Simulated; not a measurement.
# Ti on the Li site in LiCl: how the atoms around it move

Ti on the Li site in LiCl, a crystal with space group Fm3̄m: charge state +1, in a supercell of 64 atoms whose total spin moment was set to 2 μB. The atoms were relaxed with PBE+U.

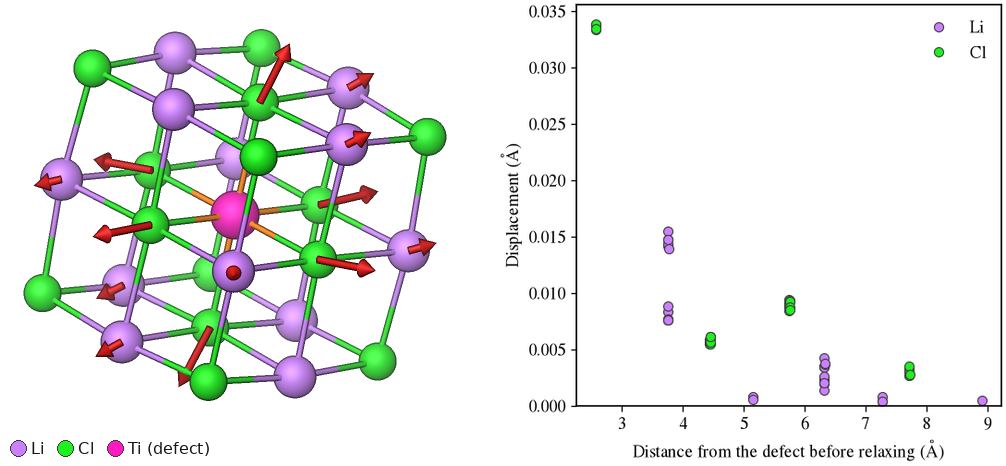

Left: the surroundings of the defect before relaxing, with arrows 44 times as long as the displacements. Right: how far each other atom moves.

The nearest neighbours of the Ti atom are six Cl. Their distance from it grows from 2.57 to 2.60 Å on average. The largest displacement of another atom is 0.03 Å; beyond 5.1 Å, half the shortest distance between a defect and its periodic image, no atom moves by more than 0.01 Å.

Measured cost: 44 s on 4 threads of Arm Neoverse V1, shared host (relaxation of atoms, from a saved state, PBE+U, spin-polarised, Li31TiCl32, 64 atoms, charge +1, k-mesh 1×1×1, cutoff 420 eV). The earlier runs whose files it reads are not counted.
